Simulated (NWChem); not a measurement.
## Energy and gradient calculation, with input and output: C$_{4}$H$_{7}$B

C$_{4}$H$_{7}$B, SMILES C#CB(C)C, computed with HF/def2-SVP, RHF (NWChem 7.3.0).

The geometry comes from this level: PBE0-D4/def2-TZVP.

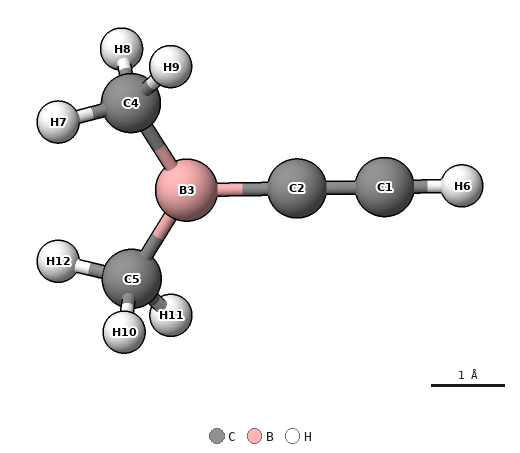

The input geometry (ball-and-stick view, seen at a tilt; atoms are numbered from 1 in the order of the input).

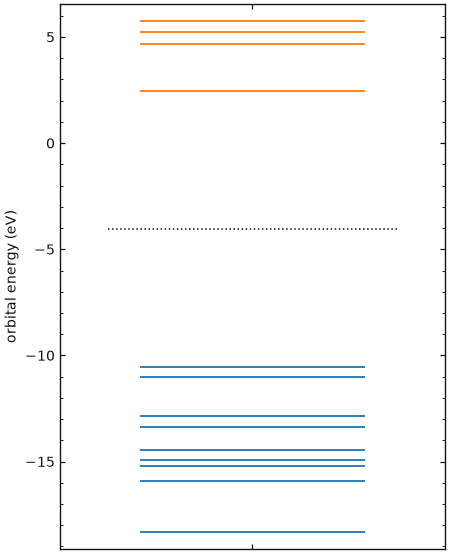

Orbital energies near the frontier; the dotted line parts filled from empty levels, and levels within 0.02 eV of each other stand side by side. Highest filled −10.55 eV, lowest empty 2.45 eV, 13.00 eV apart.

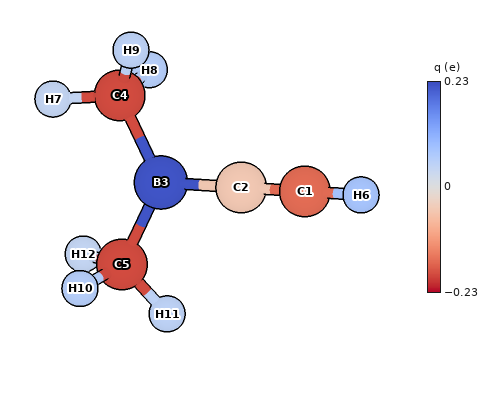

Mulliken charges, as the colour of each atom (ball-and-stick view, seen at a tilt; atoms are numbered from 1 in the order of the input). By element: C −0.19 to −0.05, B +0.22 and H +0.04 to +0.08 e.

The input and output of the run follow.

The input
```python
from ase.io import read
from ase.calculators.nwchem import NWChem

atoms = read('struct.xyz')

calc = NWChem(
    label='struct',
    theory='scf',
    memory='2200 mb',
    basis='def2-SVP',
    basispar='spherical bse',
    scf={'nopen': '0', 'rhf': None, 'thresh': '1e-08', 'maxiter': '80'},
)
atoms.calc = calc

forces = atoms.get_forces()
print("Total energy (eV):", round(atoms.get_potential_energy(), 6))
print("forces (eV/A):")
for s, f in zip(atoms.symbols, forces):
    print(f"{s:2s} {f[0]:10.5f} {f[1]:10.5f} {f[2]:10.5f}")
print("dipole (e A):", atoms.get_dipole_moment().round(4))
```

File struct.xyz
```
12

C     -0.661600     2.532300     0.484500
C     -0.357900     1.383300     0.266900
B      0.024200    -0.067500    -0.009200
C     -0.665800    -1.205600     0.811900
C      1.094600    -0.379000    -1.106000
H     -0.929800     3.545600     0.676300
H     -0.078400    -2.125800     0.854900
H     -1.592200    -1.454800     0.272500
H     -0.970700    -0.909700     1.817200
H      2.071000    -0.357100    -0.598500
H      1.148800     0.363300    -1.904000
H      0.995000    -1.380100    -1.532400
```

File struct.nwi
```
title "struct"

permanent_dir struct

scratch_dir struct

start struct

geometry units angstrom nocenter noautosym noautoz
  C  -6.6159999999999997e-01 2.5323000000000002e+00 4.8449999999999999e-01
  C  -3.5790000000000000e-01 1.3833000000000000e+00 2.6690000000000003e-01
  B  2.4199999999999999e-02 -6.7500000000000004e-02 -9.1999999999999998e-03
  C  -6.6579999999999995e-01 -1.2056000000000000e+00 8.1189999999999996e-01
  C  1.0946000000000000e+00 -3.7900000000000000e-01 -1.1060000000000001e+00
  H  -9.2979999999999996e-01 3.5455999999999999e+00 6.7630000000000001e-01
  H  -7.8399999999999997e-02 -2.1257999999999999e+00 8.5489999999999999e-01
  H  -1.5922000000000001e+00 -1.4548000000000001e+00 2.7250000000000002e-01
  H  -9.7070000000000001e-01 -9.0969999999999995e-01 1.8171999999999999e+00
  H  2.0710000000000002e+00 -3.5709999999999997e-01 -5.9850000000000003e-01
  H  1.1488000000000000e+00 3.6330000000000001e-01 -1.9039999999999999e+00
  H  9.9500000000000000e-01 -1.3801000000000001e+00 -1.5324000000000000e+00
end

memory 2200 mb

basis spherical bse noprint
   * library def2-SVP
end

scf
  nopen 0
  rhf
  thresh 1e-08
  maxiter 80
end

task scf gradient
```

Launch command:
```bash
export ASE_NWCHEM_COMMAND="nwchem PREFIX.nwi > PREFIX.nwo"
python run.py
```

The program's output
```
Total energy (eV): -4899.727389
forces (eV/A):
C     0.24086   -0.91372   -0.17293
C    -0.45303    1.71436    0.32535
B     0.08742   -0.31187   -0.05970
C    -0.30632   -0.41384    0.21947
C     0.44223   -0.12300   -0.31887
H    -0.00339    0.01697    0.00365
H    -0.00375    0.03173    0.04227
H     0.03625    0.01471    0.00334
H     0.04844   -0.01964   -0.00596
H    -0.04247    0.00108    0.00026
H    -0.03214   -0.03954   -0.00740
H    -0.01409    0.04278   -0.02946
dipole (e A): [-0.0059  0.0193  0.004 ]
```

Key numbers

- outcome: converged
- total energy: −180.061662 hartree
- basis functions: 105
- largest force: 1.803 eV/Å
- HOMO: −10.55 eV
- LUMO: 2.45 eV
- dipole moment: 0.10 D
- hardware: 1 thread of Intel Xeon (Granite Rapids), 16 GiB of memory available, shared host
- wall time: 17 s
- peak memory: 0.1 GiB
